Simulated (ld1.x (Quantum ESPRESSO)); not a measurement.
**Pseudopotential generation for holmium: PAW, PBE**

Aim: build the potential from the settings below, then test how well it stands in for the atom: other configurations, scattering, ghost states and the plane-wave cutoff that it needs.

Program: ld1.x (Quantum ESPRESSO) 7.5. Reference atom: PBE, scalar-relativistic, spherical and spin-unpolarised. All values are calculated.

**1. Settings**

Typed settings, in words:

| Item | Value |
| --- | --- |
| element | holmium (Ho, Z = 67) |
| type | PAW |
| frozen core | [Kr] |
| valence charge | 31 |
| reference configuration | 4d10 4f11 5s2 5p6 5d0 6s1.75 6p0.25 |
| partial waves | 5s (bound): rcut 1.70, rcutus 2.20 bohr; 6s (bound): rcut 1.70, rcutus 2.20 bohr; 5p (bound): rcut 2.00, rcutus 2.25 bohr; 6p (bound): rcut 2.00, rcutus 2.25 bohr; 4d (bound): rcut 1.00, rcutus 1.05 bohr; 5d (bound, empty): rcut 1.00, rcutus 1.05 bohr; 4f (bound): rcut 1.00, rcutus 1.40 bohr; 4f channel at 1.9 Ry: rcut 1.00, rcutus 1.40 bohr |
| local potential | all-electron potential smoothed inside 1.25 bohr (lloc = -1) |
| core correction | Bessel-smoothed model core, default radius (core density twice the valence density) |
| augmentation charge | BESSEL, radius 1.00 bohr |

The nodes and maxima of the atom's own shells, from an earlier all-electron run, set the scale for the radii.

All-electron outer shells of the reference configuration (PBE, scalar-relativistic, ld1.x):

```json
{"shell": "4s", "level (eV)": "-409.91", "outermost node (bohr)": "0.27", "outermost maximum (bohr)": "0.48"}
{"shell": "4p", "level (eV)": "-303.37", "outermost node (bohr)": "0.27", "outermost maximum (bohr)": "0.51"}
{"shell": "4d", "level (eV)": "-159.53", "outermost node (bohr)": "0.25", "outermost maximum (bohr)": "0.53"}
{"shell": "5s", "level (eV)": "-50.77", "outermost node (bohr)": "0.61", "outermost maximum (bohr)": "1.14"}
{"shell": "5p", "level (eV)": "-26.26", "outermost node (bohr)": "0.66", "outermost maximum (bohr)": "1.29"}
{"shell": "6s", "level (eV)": "-4.01", "outermost node (bohr)": "1.54", "outermost maximum (bohr)": "3.39"}
{"shell": "4f", "level (eV)": "-3.53", "outermost node (bohr)": "–", "outermost maximum (bohr)": "0.53"}
{"shell": "6p", "level (eV)": "-1.33", "outermost node (bohr)": "1.89", "outermost maximum (bohr)": "4.75"}
{"shell": "5d", "level (eV)": "-1.32", "outermost node (bohr)": "0.75", "outermost maximum (bohr)": "2.08"}
```

**2. Generation**

Contents of Ho.in:

```
 &input
   title='Ho', zed=67., rel=1, dft='PBE', iswitch=3,
   config='[Xe] 4f11 5d0 6s1.75 6p0.25',
   nld=4, rlderiv=2.45, eminld=-14.0, emaxld=5.0, deld=0.04
 /
 &inputp
   pseudotype=3, lpaw=.true., tm=.true., lloc=-1, rcloc=1.25,
   nlcc=.true., new_core_ps=.true.,
   which_augfun='BESSEL', rmatch_augfun=1.00,
   file_pseudopw='Ho.UPF', file_wfcaegen='ae.wfc', file_wfcncgen='nc.wfc', file_beta='beta', file_chi='chi', file_wfcusgen='us.wfc'
 /
8
5S  1  0   2.00   0.00  1.70  2.20  0.0
6S  2  0   1.75   0.00  1.70  2.20  0.0
5P  2  1   6.00   0.00  2.00  2.25  0.0
6P  3  1   0.25   0.00  2.00  2.25  0.0
4D  3  2  10.00   0.00  1.00  1.05  0.0
5D  4  2   0.00   0.00  1.00  1.05  0.0
4F  4  3  11.00   0.00  1.00  1.40  0.0
4F  4  3   0.00   1.90  1.00  1.40  0.0
 &test
   configts(1)='4d10 4f11 5s2 5p6 5d0 6s1.75 6p0.25'
 /
```

Launch:

```console
ld1.x < Ho.in > Ho.out
```

The output, Ho.out (without the banner and most projector matrices):

```text
     Program LD1 v.7.5
     --------------------------- All-electron run ----------------------------

     Ho
     scalar relativistic calculation

     atomic number is 67.00
     dft =PBE   lsd =0 sic =0 latt =0  beta=0.20 tr2=1.0E-14
     Exchange-correlation= PBE
                           (   1   4   3   4   0   0   0)
     mesh =1265 r(mesh) =  99.01857 a.u. xmin = -7.00 dx = 0.01250
     1 Ry =  13.60569312 eV, c = 137.03599908

     n l     nl                  e(Ry)          e(Ha)          e(eV)
     1 0     1S 1( 2.00)     -4079.2733     -2039.6366    -55501.3405
     2 0     2S 1( 2.00)      -682.3395      -341.1697     -9283.7014
     2 1     2P 1( 6.00)      -604.4409      -302.2205     -8223.8376
     3 0     3S 1( 2.00)      -152.4178       -76.2089     -2073.7498
     3 1     3P 1( 6.00)      -128.6177       -64.3089     -1749.9332
     4 0     4S 1( 2.00)       -30.1276       -15.0638      -409.9070
     4 1     4P 1( 6.00)       -22.2973       -11.1487      -303.3705
     3 2     3D 1(10.00)       -98.4425       -49.2213     -1339.3787
     5 0     5S 1( 2.00)        -3.7317        -1.8658       -50.7721
     5 1     5P 1( 6.00)        -1.9300        -0.9650       -26.2595
     4 2     4D 1(10.00)       -11.7255        -5.8628      -159.5342
     4 3     4F 1(11.00)        -0.2591        -0.1296        -3.5257
     5 2     5D 1( 0.00)        -0.0968        -0.0484        -1.3164
     6 0     6S 1( 1.75)        -0.2949        -0.1474        -4.0120
     6 1     6P 1( 0.25)        -0.0974        -0.0487        -1.3252

     final scf error:  8.1E-15 reached in  26 iterations

     Etot =  -25232.655160 Ry,  -12616.327580 Ha, -343307.762783 eV

     Ekin =   27292.025284 Ry,   13646.012642 Ha,  371326.920715 eV
     Encl =  -61838.499666 Ry,  -30919.249833 Ha, -841355.649635 eV
     Eh   =    9854.297258 Ry,    4927.148629 Ha,  134074.544433 eV
     Exc  =    -540.478036 Ry,    -270.239018 Ha,   -7353.578296 eV

     normalization and overlap integrals

     s(1S/1S) =  1.000000  <r> =   0.0207  <r2> =    0.0006  r(max) =   0.0132
     s(2S/2S) =  1.000000  <r> =   0.0881  <r2> =    0.0092  r(max) =   0.0749
     s(2P/2P) =  1.000000  <r> =   0.0781  <r2> =    0.0074  r(max) =   0.0605
     s(3S/3S) =  1.000000  <r> =   0.2298  <r2> =    0.0604  r(max) =   0.2113
     s(3P/3P) =  1.000000  <r> =   0.2289  <r2> =    0.0607  r(max) =   0.2086
     s(4S/4S) =  1.000000  <r> =   0.5188  <r2> =    0.3038  r(max) =   0.4821
     s(4P/4P) =  1.000000  <r> =   0.5501  <r2> =    0.3443  r(max) =   0.5068
     s(3D/3D) =  1.000000  <r> =   0.2079  <r2> =    0.0507  r(max) =   0.1687
     s(5S/5S) =  1.000000  <r> =   1.2767  <r2> =    1.8373  r(max) =   1.1420
     s(5P/5P) =  1.000000  <r> =   1.5207  <r2> =    2.6396  r(max) =   1.2941
     s(4D/4D) =  1.000000  <r> =   0.5964  <r2> =    0.4131  r(max) =   0.5261
     s(4F/4F) =  1.000001  <r> =   0.8551  <r2> =    1.0265  r(max) =   0.5261
     s(5D/5D) =  1.000000  <r> =   3.4873  <r2> =   15.8485  r(max) =   2.0809
     s(6S/6S) =  1.000000  <r> =   4.0384  <r2> =   18.6126  r(max) =   3.3882
     s(6P/6P) =  1.000000  <r> =   5.8759  <r2> =   40.0440  r(max) =   4.7484

     ------------------------ End of All-electron run ------------------------

     --------------------- Generating PAW atomic setup --------------------

      Generating local potential from pseudized AE potential:
      Matching radius rcloc =   1.2500

      Local pseudo, rcloc= 1.246 Estimated cut-off energy=    16.01 Ry

      Computing core charge for nlcc:

       r > 0.34 : true rho core
      Core charge pseudized with two Bessel functions
      Integrated core pseudo-charge :  26.09
      Wfc-us  5S rcutus= 2.215  Estimated cut-off energy=    11.43 Ry
      Wfc-us  6S rcutus= 2.215  Estimated cut-off energy=    23.22 Ry
      Wfc-us  5P rcutus= 2.271  Estimated cut-off energy=    16.34 Ry
      Wfc-us  6P rcutus= 2.271  Estimated cut-off energy=    29.53 Ry
      Wfc-us  4D rcutus= 1.046  Estimated cut-off energy=   112.60 Ry
      Wfc-us  5D rcutus= 1.046  Estimated cut-off energy=    89.76 Ry
      Wfc-us  4F rcutus= 1.412  Estimated cut-off energy=    79.81 Ry
      Wfc-us  4F rcutus= 1.412  Estimated cut-off energy=   135.56 Ry

     Required augmentation: BESSEL   radius:    1.000000
     Suggested rho cutoff for augmentation: 152.20 Ry

     Estimated PAW energy =-1462.525088 Ryd

     The PAW screened D coefficients
    10.87358     7.09885     0.00000     0.00000     0.00000     0.00000
     0.00000     0.00000
     7.09885     4.13741     0.00000     0.00000     0.00000     0.00000
     0.00000     0.00000
     0.00000     0.00000     2.00872     1.07862     0.00000     0.00000
     0.00000     0.00000
     0.00000     0.00000     1.07862     0.41976     0.00000     0.00000
     0.00000     0.00000
     0.00000     0.00000     0.00000     0.00000   -12.74173    -1.00336
     0.00000     0.00000
     0.00000     0.00000     0.00000     0.00000    -1.00336     0.02751
     0.00000     0.00000
     0.00000     0.00000     0.00000     0.00000     0.00000     0.00000
    -1.73332    -1.66369
     0.00000     0.00000     0.00000     0.00000     0.00000     0.00000
    -1.66369    -6.79543

     The PAW descreened D coefficients (US)
    -0.30058    -5.06639     0.00000     0.00000     0.00000     0.00000
     0.00000     0.00000
    -5.06639    -3.38801     0.00000     0.00000     0.00000     0.00000
     0.00000     0.00000
     0.00000     0.00000     3.45687    -2.26779     0.00000     0.00000
     0.00000     0.00000
     0.00000     0.00000    -2.26779    -1.40171     0.00000     0.00000
     0.00000     0.00000
     0.00000     0.00000     0.00000     0.00000    -1.15779     1.10902
     0.00000     0.00000
     0.00000     0.00000     0.00000     0.00000     1.10902     0.29163
     0.00000     0.00000
     0.00000     0.00000     0.00000     0.00000     0.00000     0.00000
    15.28613     1.69491
     0.00000     0.00000     0.00000     0.00000     0.00000     0.00000
     1.69491   -13.36139

     ------------------- End of pseudopotential generation -------------------

     [... the all-electron block is printed once more ...]


     Computing logarithmic derivative in   2.46348
     Computing logarithmic derivative in   2.46348
     Computing the partial wave expansion
     R is outside the sphere for l=    0 j= 0.00
     R is outside the sphere for l=    0 j= 0.00
     R is outside the sphere for l=    1 j= 0.00
     R is outside the sphere for l=    1 j= 0.00
     R is outside the sphere for l=    2 j= 0.00
     R is outside the sphere for l=    2 j= 0.00
     R is outside the sphere for l=    3 j= 0.00
     R is outside the sphere for l=    3 j= 0.00

     ---------------------- Testing the pseudopotential ----------------------

     Ho
     scalar relativistic calculation

     atomic number is 67.00   valence charge is 31.00
     dft = SLA  PW   PBX  PBC   lsd =0 sic =0 latt =0  beta=0.20 tr2=1.0E-14
     mesh =1265 r(mesh) =  99.01857 xmin = -7.00 dx = 0.01250

     n l     nl             e AE (Ry)        e PS (Ry)    De AE-PS (Ry)
     3 2     4D   1(10.00)      -11.72555      -11.72572        0.00018
     4 3     4F   1(11.00)       -0.25913       -0.25930        0.00016
     1 0     5S   1( 2.00)       -3.73168       -3.73181        0.00013
     2 1     5P   1( 6.00)       -1.93004       -1.93015        0.00011
     4 2     5D   1( 0.00)       -0.09675       -0.09678        0.00003
     2 0     6S   1( 1.75)       -0.29487       -0.29492        0.00004
     3 1     6P   1( 0.25)       -0.09740       -0.09743        0.00003

     eps = 7.3E-15  iter = 13

     Etot =  -25232.655160 Ry,  -12616.327580 Ha, -343307.762783 eV
     Etotps = -1462.525073 Ry,    -731.262536 Ha,  -19898.667323 eV

     Ekin =    1427.212304 Ry,     713.606152 Ha,   19418.212630 eV
     Encl =   -3244.042521 Ry,   -1622.021261 Ha,  -44137.447022 eV
     Ehrt =     894.782903 Ry,     447.391451 Ha,   12174.141588 eV
     Ecxc =    -540.477758 Ry,    -270.238879 Ha,   -7353.574519 eV
     (Ecc =    -174.815536 Ry,     -87.407768 Ha,   -2378.486534 eV)

     ---------------------- End of pseudopotential test ----------------------
```

It took 3.9 s on 1 thread of Neoverse-N1, shared host. This counts the later configuration tests of the new file too.

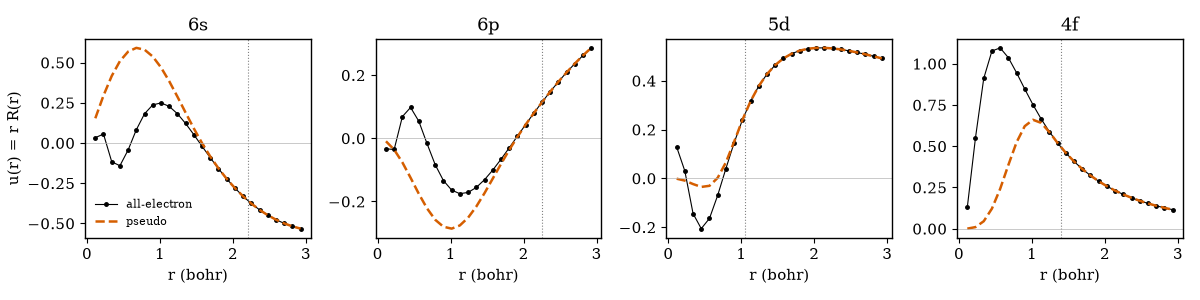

All-electron and pseudo partial waves (6s, 6p, 5d, 4f), with the matching radii dotted. The curves join 26 sampled radii, too few to resolve the innermost nodes.

(Part 1 of 2 ends here.)
